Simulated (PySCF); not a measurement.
## NMR shielding calculation, with input and output: C2H8ClF3S4Si4

- system: C2H8ClF3S4Si4, SMILES C[Si@]1(F)S[Si@@H](F)S[Si@H](Cl)S[Si@](C)(F)S1
- method: GIAO PBE0/6-31G* NMR shielding, non-relativistic, gas phase (PySCF 2.14.0)

The geometry comes from this level: GFN2-xTB. Figures and captions count atoms from 1; the log counts them from 0 in places.

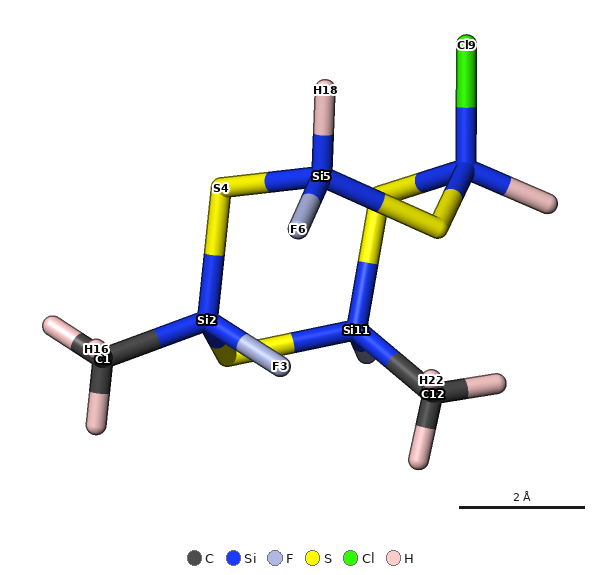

Figure 1. The structure (stick view, seen at a tilt; atoms are numbered from 1 in the order of the input). Bond lengths as drawn: Cl–Si 1.99 Å, C–H 1.08 to 1.09 Å, C–Si 1.88 Å, F–Si 1.60 to 1.62 Å, H–Si 1.44 to 1.45 Å and S–Si 2.13 to 2.17 Å.

Input:
```
{"job": {"xc": "PBE0", "basis": "6-31G*", "kind": "nmr", "pop": false}, "charge": 0, "multiplicity": 1}
C     -0.020939    -3.745886     0.059058
Si     0.040352    -1.867192     0.072566
F      0.174074    -1.347895     1.599382
S     -1.745932    -1.000676    -0.766238
Si    -2.640877     0.071922     0.859387
F     -2.873951    -0.953348     2.065660
S     -1.436435     1.605550     1.717213
Si    -0.904984     2.917109     0.068171
Cl    -2.547264     3.571726    -0.855545
S      0.316205     2.005625    -1.434506
Si     1.914614     0.911381    -0.446137
C      2.169066     1.329994     1.373804
F      3.219073     1.383621    -1.255791
S      1.828568    -1.181352    -0.912558
H     -0.172492    -4.124714    -0.946271
H     -0.834193    -4.107502     0.681294
H      0.908386    -4.160157     0.436510
H     -3.925740     0.509263     0.384614
H     -0.179931     3.953979     0.773806
H      2.363776     2.391160     1.499762
H      3.026896     0.785257     1.757615
H      1.311320     1.071521     1.986584
```

The first line tells a small driver script what to run in PySCF; the rest is the geometry in Å.

Command:
```bash
OMP_NUM_THREADS=1 python <driver script> task.json out
```

What the program printed:
```
coarse grid: 25008 points
cycle   1  E = -3590.1787415160  dE =  1.751e+00  |g| = 1.062e+00  |ddm| = 4.781e+00
cycle   2  E = -3589.9483504141  dE =  2.304e-01  |g| = 1.581e+00  |ddm| = 2.583e+00
cycle   3  E = -3590.4149666832  dE = -4.666e-01  |g| = 1.554e-01  |ddm| = 1.572e+00
cycle   4  E = -3590.4205840523  dE = -5.617e-03  |g| = 3.497e-02  |ddm| = 2.145e-01
cycle   5  E = -3590.4208898930  dE = -3.058e-04  |g| = 9.402e-03  |ddm| = 5.115e-02
cycle   6  E = -3590.4209167264  dE = -2.683e-05  |g| = 1.970e-03  |ddm| = 1.707e-02
cycle   7  E = -3590.4209177397  dE = -1.013e-06  |g| = 8.365e-04  |ddm| = 3.651e-03
final grid: 206640 points
cycle   8  E = -3590.2680059425  dE = -2.602e-05  |g| = 1.035e-02  |ddm| = 4.181e-02
cycle   9  E = -3590.2679913844  dE =  1.456e-05  |g| = 1.255e-02  |ddm| = 2.874e-02
cycle  10  E = -3590.2680380497  dE = -4.667e-05  |g| = 7.573e-04  |ddm| = 1.593e-02
cycle  11  E = -3590.2680382097  dE = -1.599e-07  |g| = 1.912e-04  |ddm| = 1.382e-03
cycle  12  E = -3590.2680382177  dE = -8.073e-09  |g| = 6.829e-05  |ddm| = 2.987e-04
cycle  13  E = -3590.2680382187  dE = -9.622e-10  |g| = 1.826e-05  |ddm| = 8.294e-05
```

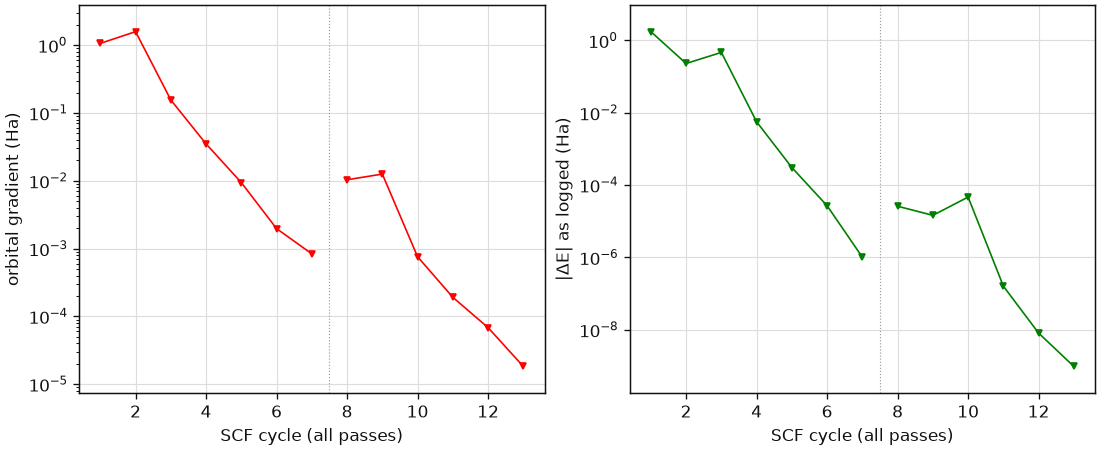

Figure 2. Convergence of the self-consistent field: orbital gradient and size of the energy change against the SCF cycle. The dotted line marks the change from a coarse to the final integration grid. The first 7 cycles use a coarse grid, the final grid takes over at cycle 8, and the field converges after 13 cycles in all.

```
converged SCF energy = -3590.2680382187

GIAO shielding tensors (ppm)
atom      isotropic    diamagn.    paramagn.     s11        s22        s33       span
  0 C      187.543     252.250     -64.707    177.743    179.121    205.764     28.020
  1 Si     364.624     882.111    -517.487    337.625    365.679    390.567     52.942
  2 F      303.218     475.325    -172.107    265.643    313.977    330.034     64.391
  3 S      634.591    1063.286    -428.696    562.416    608.111    733.244    170.828
  4 Si     383.235     880.010    -496.775    346.753    381.950    421.004     74.251
  5 F      329.249     466.589    -137.340    271.174    342.741    373.833    102.659
  6 S      613.351    1062.341    -448.990    559.662    594.486    685.905    126.243
  7 Si     380.402     880.325    -499.923    342.721    376.381    422.104     79.383
  8 Cl     903.558    1148.091    -244.533    809.104    925.880    975.692    166.588
  9 S      624.686    1061.887    -437.201    508.057    600.660    765.341    257.283
 10 Si     363.503     878.165    -514.662    328.304    369.986    392.219     63.916
 11 C      184.768     256.516     -71.748    175.418    178.425    200.461     25.044
 12 F      316.733     462.553    -145.819    279.587    330.269    340.343     60.756
 13 S      623.973    1061.932    -437.958    572.419    621.731    677.769    105.350
 14 H       31.748      29.428       2.320     27.283     29.736     38.225     10.941
 15 H       31.638      29.113       2.525     26.559     30.224     38.131     11.571
 16 H       31.701      29.089       2.612     26.533     29.655     38.915     12.382
 17 H       26.179      29.283      -3.105     21.402     24.514     32.620     11.218
 18 H       26.272      29.584      -3.312     22.334     24.312     32.171      9.837
 19 H       32.026      30.758       1.269     27.697     29.683     38.699     11.002
 20 H       31.667      30.609       1.059     27.333     28.918     38.751     11.417
 21 H       30.946      34.638      -3.693     26.669     29.816     36.353      9.684
```

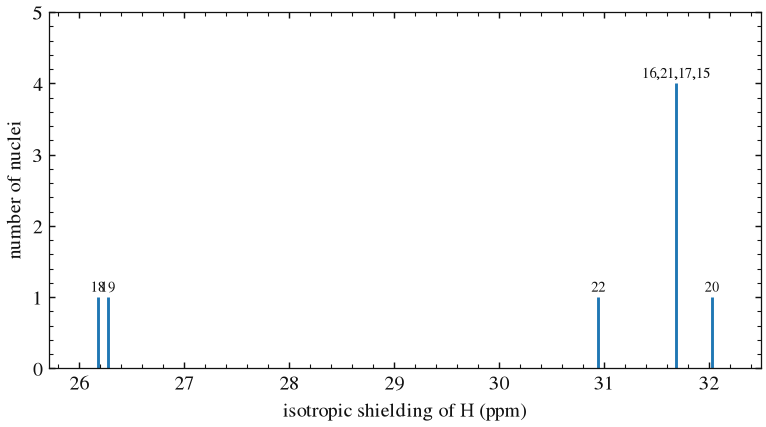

Figure 3. Isotropic shieldings of the hydrogen nuclei in this fixed geometry, labelled by atom number; shielding grows to the right, so chemical shift grows to the left. The least shielded is H18 (26.2 ppm), the most shielded H20 (32.0 ppm).

Summary:

- outcome: converged
- total energy: −3590.268038 hartree
- HOMO: −7.69 eV
- LUMO: −0.79 eV
- dipole moment: 1.87 D
- isotropic shielding, C: 184.8 to 187.5 ppm
- isotropic shielding, Si: 363.5 to 383.2 ppm
- isotropic shielding, F: 303.2 to 329.2 ppm
- isotropic shielding, S: 613.4 to 634.6 ppm
- isotropic shielding, Cl: 903.6 ppm
- hardware: 1 CPU thread, shared host
- wall time: 1.7 min
- peak memory: 1.4 GiB

Hardware: one thread of Arm Neoverse V1. The machine was shared with other jobs.
